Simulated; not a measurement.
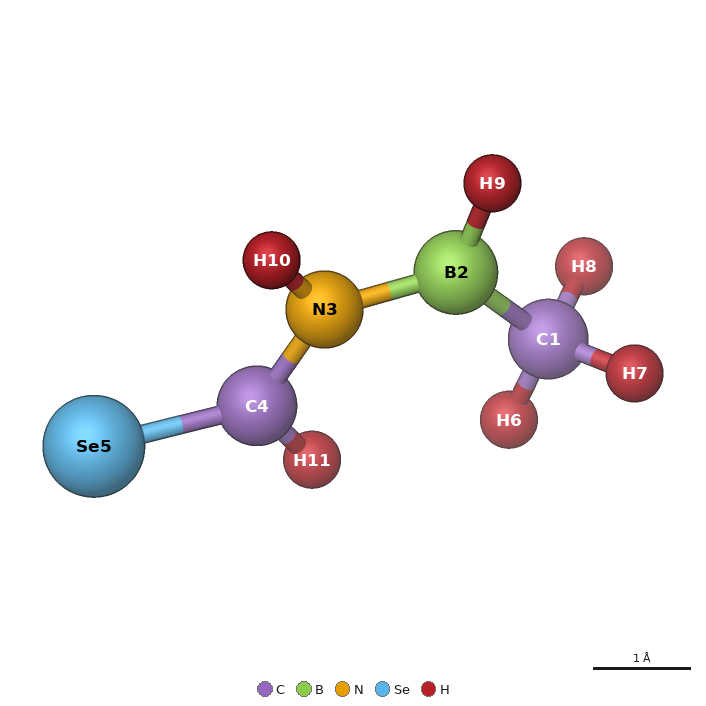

Orthographic view. Distant atoms are faded towards the background colour. The geometry was computed by an optimisation with PBE0-D4/def2-TZVP. No frequency run is at hand to confirm it as a minimum.

Write a Z-matrix (Å, degrees) in the order of the atom numbers, with these reference atoms: 2 to 1; 3 to 2, 1; 4 to 3, 2, 1; 5 to 4, 3, 2; 6 to 1, 2, 3; 7 to 1, 6, 2; 8 to 1, 6, 7; 9 to 2, 3, 4; 10 to 3, 4, 5; 11 to 4, 3, 10.

```
C  
B    1   1.557
N    2   1.428   1   124.7
C    3   1.354   2   128.0   1     0.0
Se   4   1.768   3   125.5   2   180.0
H    1   1.090   2   117.1   3     0.0
H    1   1.096   6   108.1   2   123.5
H    1   1.096   6   108.1   7   113.0
H    2   1.197   3   114.6   4   180.0
H    3   1.013   4   112.9   5     0.0
H    4   1.086   3   114.0  10   180.0
```

A run of the PBE0-D4/def2-TZVP relaxation behind this (11 atoms in its input) needed 37 s of wall time on 4 threads of Arm Neoverse V2. The host was shared with other jobs. The program was a development build.
